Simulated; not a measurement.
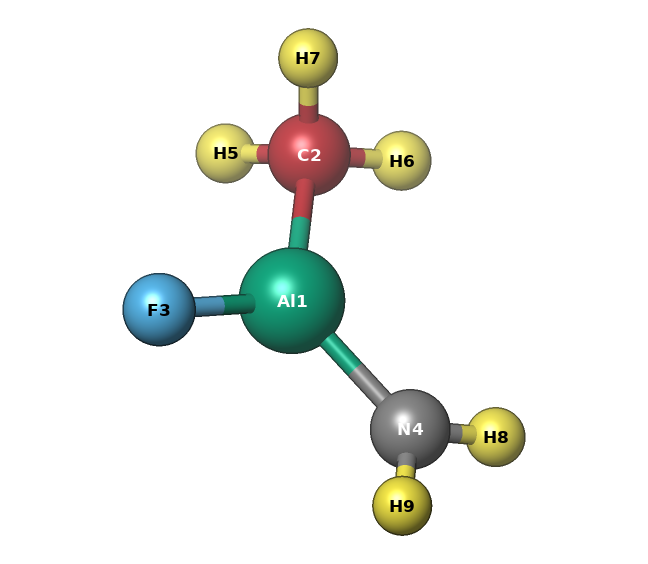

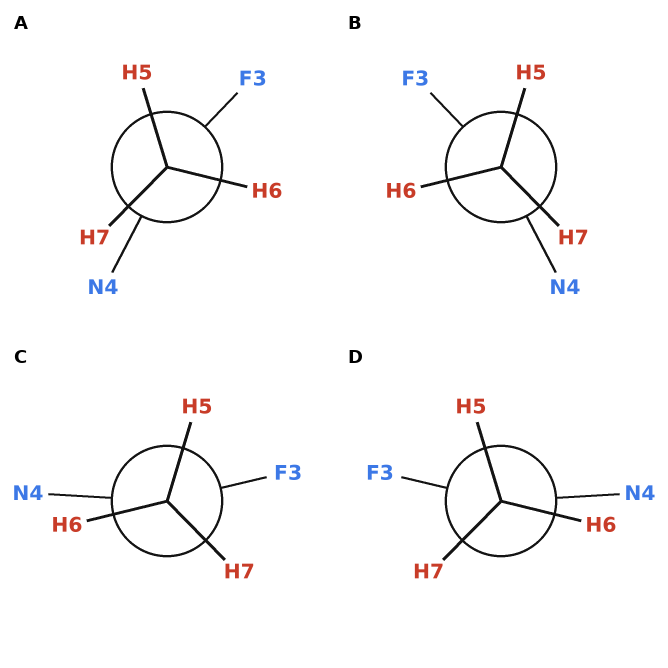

Distant atoms are faded towards the background colour. Bonds that would overlap in a projection are set slightly apart. The geometry was computed by an optimisation with PBE0-D4/def2-TZVP.

Question: Which Newman projection shows the view along C2–Al1, with C2 in front?

Answer: D. The torsion angle H5–C2–Al1–F3 is −60°, synclinal (gauche).

Run time: the PBE0-D4/def2-TZVP relaxation behind this (9 atoms in its input) took 19 s of wall time on 8 threads of Arm Neoverse V1. The host was shared, so the time is rough. The program was a development build.
